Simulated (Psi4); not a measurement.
# UB3LYP/cc-pVTZ run of C2H2N (SMILES [CH2]C#N)

What is the energy change on altering one bond length of C2H2N at UB3LYP/cc-pVTZ? 

The results are computed with Psi4 1.11.

1 further run of the same task is left out (set aside as unsound or not needed).

### 1 Starting point

C2H2N: 5 atoms, total charge 0, spin state doublet. As SMILES, `[CH2]C#N`. Geometry: relaxed at PBE0-D4/def2-TZVP.

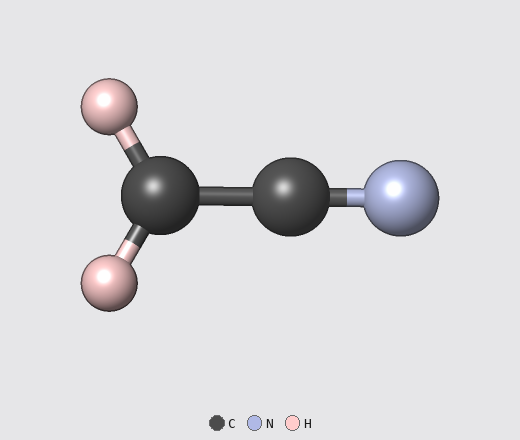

Viewed from a chosen angle; carbon dark grey, nitrogen light blue, hydrogen pink.

### 2 Energy and gradient at UB3LYP/cc-pVTZ

calc.in reads:

```
memory 1.6 GB

molecule {
  0 2
  C     -0.303900     0.342000    -0.317400
  C      0.458100    -0.524000     0.433100
  N      1.103000    -1.256900     1.068300
  H     -1.157100    -0.027100    -0.869600
  H     -0.050200     1.392300    -0.355600
  symmetry c1
}

set globals {
  basis                cc-pVTZ
  reference            uks
  puream               true
  e_convergence        1e-09
  d_convergence        1e-08
  scf_type             pk
  dft_radial_points    99
  dft_spherical_points 590
  maxiter              200
}

energy_value, wavefunction = gradient("b3lyp", return_wfn=True)
oeprop(wavefunction, "QUADRUPOLE", "WIBERG_LOWDIN_INDICES", "DIPOLE", title="B3LYP")
```

The run is started by

```console
$ psi4 -i calc.in -o calc.out -n 1
```

calc.out:

```text
[...]
  Running in c1 symmetry.
[...]
  Nuclear repulsion =   53.104677053252523
[...]
  Multiplicity = 2
[...]
  Nalpha       = 11
  Nbeta        = 10
[...]
    Number of basis functions: 118
[...]
   @UKS iter   1:  -131.95707855375906   -4.95756e-01   5.33956e-03 ADIIS/DIIS
[...]
   @UKS iter  13:  -132.14544941586888   -2.29363e-11   7.79876e-09 DIIS
[...]
   @S^2 Observed:                7.670633013E-01
[...]
    Orbital Energies [Eh]
    ---------------------
    Alpha Occupied:
       1A    -14.340821     2A    -10.247586     3A    -10.228210
       4A     -0.932236     5A     -0.786711     6A     -0.541877
       7A     -0.496238     8A     -0.405358     9A     -0.389695
      10A     -0.350887    11A     -0.271986
    Alpha Virtual:
      12A      0.006587    13A      0.030459    14A      0.063935
      15A      0.098068    16A      0.137409    17A      0.178100
      18A      0.258893    19A      0.292091    20A      0.305730
      21A      0.346016    22A      0.358419    23A      0.435399
      24A      0.439596    25A      0.452960    26A      0.461252
[...]
  @UKS Final Energy:  -132.14544941586888
   => Energetics <=
    Nuclear Repulsion Energy =             53.1046770532525230
    One-Electron Energy =                -282.1958292547160454
    Two-Electron Energy =                 111.8412581044082401
    DFT Exchange-Correlation Energy =     -14.8955553188135976
    Empirical Dispersion Energy =           0.0000000000000000
    VV10 Nonlocal Energy =                  0.0000000000000000
    Total Energy =                       -132.1454494158688817
[...]
  -Total Gradient:
     Atom            X                  Y                   Z
    ------   -----------------  -----------------  -----------------
       1        0.000608405199    -0.000628988537     0.000585786724
       2        0.001609361513    -0.001831197175     0.001583381276
       3       -0.001749634703     0.001989164212    -0.001722083413
       4       -0.001051695145    -0.000797383339    -0.000606566343
       5        0.000583878998     0.001268045841     0.000159793405
[...]
 Multipole Moments:
 ------------------------------------------------------------------------------------
     Multipole            Electronic (a.u.)      Nuclear  (a.u.)        Total (a.u.)
 ------------------------------------------------------------------------------------
 L = 1.  Multiply by 2.5417464519 to convert [e a0] to [Debye]
 Dipole X            :          1.1424596           -1.8871716           -0.7447120
 Dipole Y            :         -1.2982862            2.1446184            0.8463321
 Dipole Z            :          1.1251828           -1.8586655           -0.7334827
 Magnitude           :                                                    1.3449427
 L = 2.  Multiply by 1.3450342976 to convert [e a0^2] to [Debye ang]
 Quadrupole XX       :        -45.5158611           32.4370975          -13.0787636
 Quadrupole XY       :         32.2272868          -31.5718719            0.6554149
[...]
```

Wall time 84 s (1 thread of Intel Xeon Platinum 8259CL at 2.50GHz (Skylake/Cascade Lake), shared host); peak memory 0.72 GiB.

### 3 The distorted shape: the energy at UB3LYP/cc-pVTZ

job.py reads:

```python
import psi4

psi4.set_memory(1600000000)
psi4.set_num_threads(1)
psi4.set_output_file('run.log', False)

geom = psi4.geometry("""
0 2
C     -0.175953     0.397351    -0.234591
C      0.586047    -0.468649     0.515909
N      1.230947    -1.201549     1.151109
H     -1.157100    -0.027100    -0.869600
H      0.077747     1.447651    -0.272791
units angstrom
symmetry c1
""")

psi4.set_options({
    'reference': 'uks',
    'puream': True,
    'e_convergence': 1e-09,
    'd_convergence': 1e-08,
    'scf_type': 'pk',
    'dft_radial_points': 99,
    'dft_spherical_points': 590,
    'maxiter': 200,
})

e = psi4.energy('b3lyp/cc-pVTZ', molecule=geom)
print(f'b3lyp/cc-pVTZ energy: {e:.10f} Eh')
```

The run is started by

```console
$ python job.py
```

run.log:

```text
[...]
  Running in c1 symmetry.
[...]
  Nuclear repulsion =   52.571050547011218
[...]
  Multiplicity = 2
[...]
  Nalpha       = 11
  Nbeta        = 10
[...]
    Number of basis functions: 118
[...]
   @UKS iter   1:  -131.93413053253144   -5.08344e-01   5.39330e-03 ADIIS/DIIS
[...]
   @UKS iter  14:  -132.13240172675779   -8.18545e-12   4.54815e-09 DIIS
[...]
   @S^2 Observed:                7.677365667E-01
[...]
    Orbital Energies [Eh]
    ---------------------
    Alpha Occupied:
       1A    -14.341255     2A    -10.261004     3A    -10.228701
       4A     -0.932436     5A     -0.779496     6A     -0.533921
       7A     -0.475265     8A     -0.405503     9A     -0.389890
      10A     -0.349019    11A     -0.271673
    Alpha Virtual:
      12A     -0.009191    13A      0.022877    14A      0.064285
      15A      0.094807    16A      0.136325    17A      0.175999
      18A      0.258366    19A      0.274842    20A      0.304492
      21A      0.345521    22A      0.358488    23A      0.396158
      24A      0.439357    25A      0.454731    26A      0.463682
[...]
  @UKS Final Energy:  -132.13240172675779
   => Energetics <=
    Nuclear Repulsion Energy =             52.5710505470112182
    One-Electron Energy =                -281.1789173322393935
    Two-Electron Energy =                 111.3285918300004482
    DFT Exchange-Correlation Energy =     -14.8531267715300697
    Empirical Dispersion Energy =           0.0000000000000000
    VV10 Nonlocal Energy =                  0.0000000000000000
    Total Energy =                       -132.1324017267577915
[...]
 Multipole Moments:
 ------------------------------------------------------------------------------------
     Multipole            Electronic (a.u.)      Nuclear  (a.u.)        Total (a.u.)
 ------------------------------------------------------------------------------------
 L = 1.  Multiply by 2.5417464519 to convert [e a0] to [Debye]
 Dipole X            :          1.2517247           -2.0010859           -0.7493612
 Dipole Y            :         -1.2558643            2.0953380            0.8394737
 Dipole Z            :          1.1969441           -1.9323924           -0.7354483
 Magnitude           :                                                    1.3443000
[...]
```

Standard output:

```text
b3lyp/cc-pVTZ energy: -132.1324017268 Eh
```

Wall time 63 s (1 thread of Intel Xeon Platinum 8259CL at 2.50GHz (Skylake/Cascade Lake), shared host); peak memory 0.71 GiB.

### 4 Summary of results

Level: UB3LYP/cc-pVTZ.

| quantity | value |
| --- | --- |
| first shape: total energy | -132.14545 Eh |
| first shape: dipole moment | 3.42 D |
| first shape: HOMO energy (highest over α and β) | -7.40 eV |
| first shape: LUMO energy (lowest over α and β) | -3.81 eV |
| first shape: ⟨S²⟩ | 0.767 |
| first shape: largest force on an atom | 0.162 eV/Å |
| distorted shape: total energy | -132.13240 Eh |
| distorted shape: dipole moment | 3.42 D |
| distorted shape: HOMO energy (highest over α and β) | -7.39 eV |
| distorted shape: LUMO energy (lowest over α and β) | -3.78 eV |
| distorted shape: ⟨S²⟩ | 0.768 |
| energy change with the C1–H4 bond stretched from 1.081 to 1.243 Å | 0.355 eV |

**Reading.** With the C1–H4 bond stretched from 1.081 to 1.243 Å the energy rises by 0.36 eV (8.2 kcal/mol). The first shape isn't relaxed at this level, so the change isn't measured from a minimum.
